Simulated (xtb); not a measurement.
**Geometry relaxation, with input and output: CuAsH3F (part 1 of 2)**

- system: CuAsH3F (Cu(AsH3)F), SMILES [F][Cu]<-[AsH3]
- method: GFN1-xTB (xtb 6.7.1)

The geometry comes from this level: GFN2-xTB.

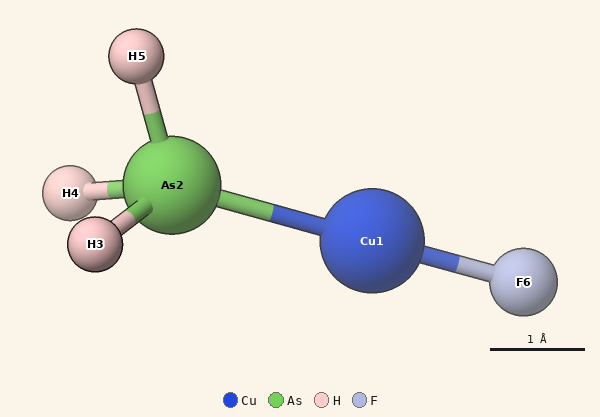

Fig. 1: The input geometry (ball-and-stick view, seen at a tilt; atoms are numbered from 1 in the order of the input). Sticks mark near contacts. Bond lengths as drawn: As–Cu 2.26 Å, As–H 1.48 Å and Cu–F 1.71 Å.

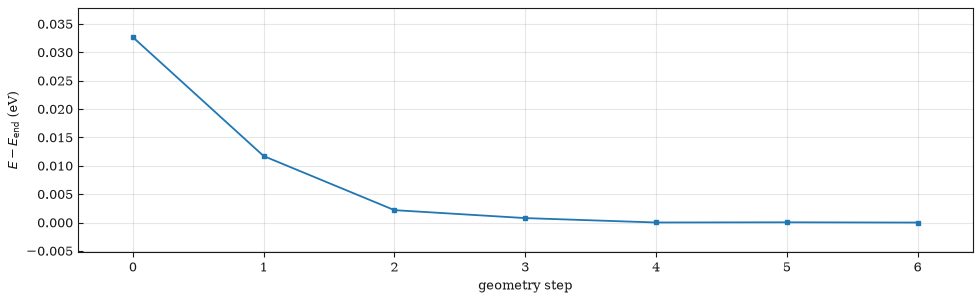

Fig. 2: Progress of the relaxation, step by step (steps are counted from 0).

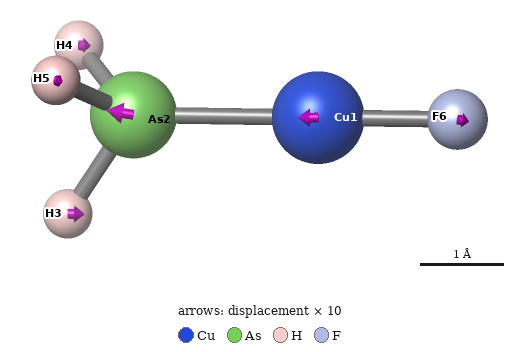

Fig. 3: The starting structure with the displacements as pink arrows, magnified 10 times (ball-and-stick view, seen on its broad side). The two geometries are laid on each other by the best rigid fit. The energy falls by 0.033 eV in 6 geometry steps. As2 moves most after the best rigid fit: 0.034 Å. Largest moves by element: As 0.034 Å, Cu 0.025 Å, H 0.021 Å, F 0.015 Å. Distances before and after: Cu1–F6 1.709 → 1.748 Å, As2–H3 1.484 → 1.460 Å, Cu1–As2 2.263 → 2.271 Å. Among the angles that change: H3–As2–H4 93.3° → 95.4°, Cu1–As2–H3 123.5° → 121.5°. (Atoms are counted from 1 in the order of the input.)

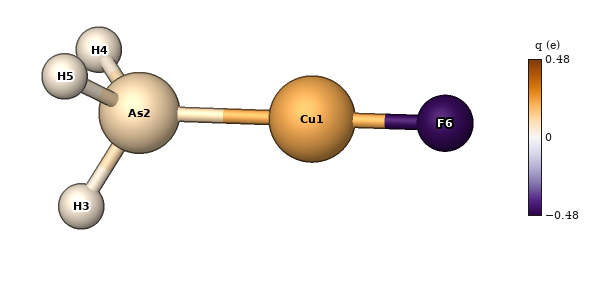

Fig. 4: Mulliken charges, as the colour of each atom (ball-and-stick view, seen at a tilt; atoms are numbered from 1 in the order of the input). By element: Cu +0.21, As +0.10, H +0.05 and F −0.45 e.

The input that produced these results follows, with the program's output.

### Input (mol.json)
```
{"schema_name": "qcschema_molecule", "schema_version": 2, "symbols": ["Cu", "As", "H", "H", "H", "F"], "geometry": [-0.00247554, 0.01328477, -3.07649303, 0.005518, -0.01961536, 1.19999499, 1.4848901, -1.84618683, 2.7310133, -2.32094273, -0.37758618, 2.72387013, 0.84053128, 2.17962901, 2.72727164, -0.00752111, 0.05047458, -6.30565703], "molecular_charge": 0, "molecular_multiplicity": 1}
```

### File detailed.inp
```
$scc
   guess=goedecker
$end
```

Command:
```bash
xtb mol.json -o -I detailed.inp --gfn 1 -v | tee xtb.out
```

### Output
```
* xtb version 6.7.1
$$$$$$$$$$$$$$$$$$$$$$$$$$$$$$$$$$$$$$$$$$$$$$$$$$$$$$$$$$$$$$$$$$$$$$$$
 CONSTRAINTS & SCANS: DEBUG SECTION
$$$$$$$$$$$$$$$$$$$$$$$$$$$$$$$$$$$$$$$$$$$$$$$$$$$$$$$$$$$$$$$$$$$$$$$$
   ID    Z sym.   atoms
    1   29 Cu     1
    2   33 As     2
    3    1 H      3-5
    4    9 F      6
$$$$$$$$$$$$$$$$$$$$$$$$$$$$$$$$$$$$$$$$$$$$$$$$$$$$$$$$$$$$$$$$$$$$$$$$

           -------------------------------------------------
          |                Calculation Setup                |
           -------------------------------------------------

          program call               : xtb mol.json -o -I detailed.inp --gfn 1 -v
          coordinate file            : mol.json
          xtbhome directory          : .
          path for xtb               : [file]
          xcontrol input file        : detailed.inp
          omp threads                :                     1

           -------------------------------------------------
          |                 G F N 1 - x T B                 |
           -------------------------------------------------

      * Hamiltonian:
        H0-scaling (s, p, d)           1.850000    2.250000    2.000000
        zeta-weighting                 0.000000
      * Dispersion:
        s8                             2.400000
        a1                             0.630000
        a2                             5.000000
        s9                             0.000000
      * Repulsion:
        kExp                           1.500000
        rExp                           1.000000
      * Coulomb:
        alpha                          2.000000
        third order                    atomic
        anisotropic                    false
      * Halogen bond correction:
        rad-scale                      1.300000
        damping                        0.440000

          ...................................................
          :                      SETUP                      :
          :.................................................:
          :  # basis functions                  30          :
          :  # atomic orbitals                  28          :
          :  # shells                           14          :
          :  # electrons                        26          :
          :  # halogen bonds                     0          :
          :  max. iterations                   250          :
          :  Hamiltonian                  GFN1-xTB          :
          :  restarted?                      false          :
          :  GBSA solvation                  false          :
          :  PC potential                    false          :
          :  electronic temp.          300.0000000     K    :
          :  accuracy                    1.0000000          :
          :  -> integral cutoff          0.2500000E+02      :
          :  -> integral neglect         0.1000000E-07      :
          :  -> SCF convergence          0.1000000E-05 Eh   :
          :  -> wf. convergence          0.2000000E-04 e    :
          :  Broyden damping             0.4000000          :
          :  net charge                          0          :
          :  unpaired electrons                  0          :
          ...................................................

 iter      E             dE          RMSdq      gap      omega  full diag
   1    -13.5089883 -0.135090E+02  0.845E+00    4.90       0.0  T
   2    -13.4887903  0.201980E-01  0.595E+00    1.91       1.0  T
   3    -13.5310448 -0.422545E-01  0.433E+00    4.67       1.0  T
   4    -13.6658585 -0.134814E+00  0.422E-01    3.54       1.0  T
   5    -13.6677620 -0.190353E-02  0.203E-01    3.40       1.0  T
   6    -13.6679958 -0.233826E-03  0.372E-02    3.31       1.1  T
   7    -13.6680015 -0.567904E-05  0.171E-02    3.32       2.4  T
   8    -13.6680044 -0.286502E-05  0.172E-03    3.31      23.8  T
   9    -13.6680044 -0.354065E-07  0.550E-05    3.31     742.8  T
  10    -13.6680044 -0.146940E-10  0.137E-05    3.31    2981.8  T

   *** convergence criteria satisfied after 10 iterations ***

         #    Occupation            Energy/Eh            Energy/eV
      -------------------------------------------------------------
         1        2.0000           -0.7850576             -21.3625
       ...           ...                  ...                  ...
         7        2.0000           -0.4498418             -12.2408
         8        2.0000           -0.4498416             -12.2408
         9        2.0000           -0.4104454             -11.1688
        10        2.0000           -0.4104445             -11.1688
        11        2.0000           -0.4018946             -10.9361
        12        2.0000           -0.4018848             -10.9358
        13        2.0000           -0.3889582             -10.5841 (HOMO)
        14                         -0.2672194              -7.2714 (LUMO)
        15                         -0.2670749              -7.2675
        16                         -0.1820382              -4.9535
        17                         -0.1671720              -4.5490
        18                         -0.1661723              -4.5218
       ...                                ...                  ...
        28                          1.0985851              29.8940
      -------------------------------------------------------------
                  HL-Gap            0.1217388 Eh            3.3127 eV
             Fermi-level           -0.3280888 Eh           -8.9278 eV

 SCC (total)                   0 d,  0 h,  0 min,  0.037 sec
 SCC setup                      ...        0 min,  0.000 sec (  0.397%)
 Dispersion                     ...        0 min,  0.000 sec (  0.153%)
 classical contributions        ...        0 min,  0.000 sec (  0.063%)
 integral evaluation            ...        0 min,  0.002 sec (  6.233%)
 iterations                     ...        0 min,  0.003 sec (  9.149%)
 molecular gradient             ...        0 min,  0.031 sec ( 83.208%)
 printout                       ...        0 min,  0.000 sec (  0.722%)

         :::::::::::::::::::::::::::::::::::::::::::::::::::::
         ::                     SUMMARY                     ::
         :::::::::::::::::::::::::::::::::::::::::::::::::::::
         :: total energy             -13.643131877211 Eh    ::
         :: gradient norm              0.027791189598 Eh/a0 ::
         :: HOMO-LUMO gap              3.312681900851 eV    ::
         ::.................................................::
         :: HOMO orbital eigv.       -10.584091211837 eV    ::
         :: LUMO orbital eigv.        -7.271409310986 eV    ::
         ::.................................................::
         :: SCC energy               -13.668004414687 Eh    ::
         :: -> electrostatic           0.055635241711 Eh    ::
         :: repulsion energy           0.026358325579 Eh    ::
         :: dispersion energy         -0.001485788102 Eh    ::
         :: halogen bond corr.         0.000000000000 Eh    ::
         :: add. restraining           0.000000000000 Eh    ::
         :: total charge              -0.000000000000 e     ::
         ::.................................................::
         :: atomisation energy         0.951507885357 Eh    ::
         :::::::::::::::::::::::::::::::::::::::::::::::::::::

      -----------------------------------------------------------
     |                   =====================                   |
     |                        A N C O P T                        |
     |                   =====================                   |
     |               Approximate Normal Coordinate               |
     |                Rational Function Optimizer                |
      -----------------------------------------------------------
      -----------------------------------------------------------
     |                   =====================                   |
     |                        A N C O P T                        |
     |                   =====================                   |
     |               Approximate Normal Coordinate               |
     |                Rational Function Optimizer                |
      -----------------------------------------------------------

          ...................................................
          :                      SETUP                      :
          :.................................................:
          :   optimization level            normal          :
          :   max. optcycles                   200          :
          :   ANC micro-cycles                  20          :
          :   degrees of freedom                12          :
          :.................................................:
          :   RF solver                   davidson          :
          :   write xtbopt.log                true          :
          :   linear?                        false          :
          :   energy convergence         0.5000000E-05 Eh   :
          :   grad. convergence          0.1000000E-02 Eh/α :
          :   maxmium RF displ.          1.0000000          :
          :   Hlow (freq-cutoff)         0.1000000E-01      :
          :   Hmax (freq-cutoff)         5.0000000          :
          :   S6 in model hess.         20.0000000          :
          ...................................................

generating ANC from exact Hessian ...
Using Lindh-Hessian (1995)
 Shifting diagonal of input Hessian by    1.0635495848433311E-002
 Lowest  eigenvalues of input Hessian
    0.010000    0.000000    0.000000    0.000000    0.000000    0.000000
    0.000000    0.012701    0.014582    0.022673    0.024926    0.025935
    0.026948    0.076017    0.476517    0.477772    0.481379    1.144491
 Highest eigenvalues
    0.026948    0.076017    0.476517    0.477772    0.481379    1.144491

........................................................................
.............................. CYCLE    1 ..............................
........................................................................

 iter      E             dE          RMSdq      gap      omega  full diag
   1    -13.6680044 -0.136680E+02  0.863E-07    3.31       0.0  T
   2    -13.6680044 -0.177636E-14  0.494E-07    3.31   82618.5  T
   3    -13.6680044 -0.124345E-13  0.366E-07    3.31  100000.0  T
     SCC iter.                  ...        0 min,  0.001 sec
     gradient                   ...        0 min,  0.004 sec
 * total energy  :   -13.6431319 Eh     change       -0.1454836E-11 Eh
   gradient norm :     0.0277911 Eh/α   predicted     0.0000000E+00 (-100.00%)
   displ. norm   :     0.1446574 α      lambda       -0.1820281E-02
   maximum displ.:     0.1310330 α      in ANC's #7, #11, #8, ...

........................................................................
.............................. CYCLE    2 ..............................
........................................................................

 iter      E             dE          RMSdq      gap      omega  full diag
   1    -13.6704203 -0.136704E+02  0.176E-01    3.46       0.0  T
   2    -13.6704589 -0.385949E-04  0.673E-02    3.43       1.0  T
   3    -13.6704487  0.102000E-04  0.515E-02    3.39       1.0  T
   4    -13.6704647 -0.159543E-04  0.105E-02    3.41       3.9  T
   5    -13.6704657 -0.987935E-06  0.287E-03    3.41      14.2  T
   6    -13.6704657 -0.149667E-07  0.122E-05    3.41    3347.0  T
   7    -13.6704657 -0.149925E-11  0.233E-06    3.41   17497.9  T
     SCC iter.                  ...        0 min,  0.002 sec
     gradient                   ...        0 min,  0.004 sec
 * total energy  :   -13.6439019 Eh     change       -0.7700056E-03 Eh
   gradient norm :     0.0145557 Eh/α   predicted    -0.9291853E-03 (  20.67%)
   displ. norm   :     0.0808642 α      lambda       -0.6828622E-03
   maximum displ.:     0.0653223 α      in ANC's #7, #8, #11, ...

........................................................................
.............................. CYCLE    3 ..............................
........................................................................

 iter      E             dE          RMSdq      gap      omega  full diag
   1    -13.6732003 -0.136732E+02  0.438E-02    3.43       0.0  T
   2    -13.6732024 -0.214651E-05  0.193E-02    3.43       2.1  T
   3    -13.6732016  0.766901E-06  0.142E-02    3.43       2.9  T
   4    -13.6732026 -0.933498E-06  0.353E-03    3.43      11.6  T
   5    -13.6732027 -0.125072E-06  0.313E-04    3.43     130.4  T
   6    -13.6732027 -0.791083E-09  0.329E-06    3.43   12413.1  T
   7    -13.6732027 -0.426326E-13  0.147E-06    3.43   27729.3  T
     SCC iter.                  ...        0 min,  0.001 sec
     gradient                   ...        0 min,  0.003 sec
 * total energy  :   -13.6442523 Eh     change       -0.3503980E-03 Eh
   gradient norm :     0.0073702 Eh/α   predicted    -0.3436649E-03 (  -1.92%)
   displ. norm   :     0.0135276 α      lambda       -0.6611877E-04
   maximum displ.:     0.0080757 α      in ANC's #7, #12, #8, ...

........................................................................
.............................. CYCLE    4 ..............................
........................................................................
```

The xtb run behind this (6 atoms in its input) took 0.15 s of wall time on one thread of Intel Xeon Platinum 8488C (Sapphire Rapids). The host was shared with other jobs.
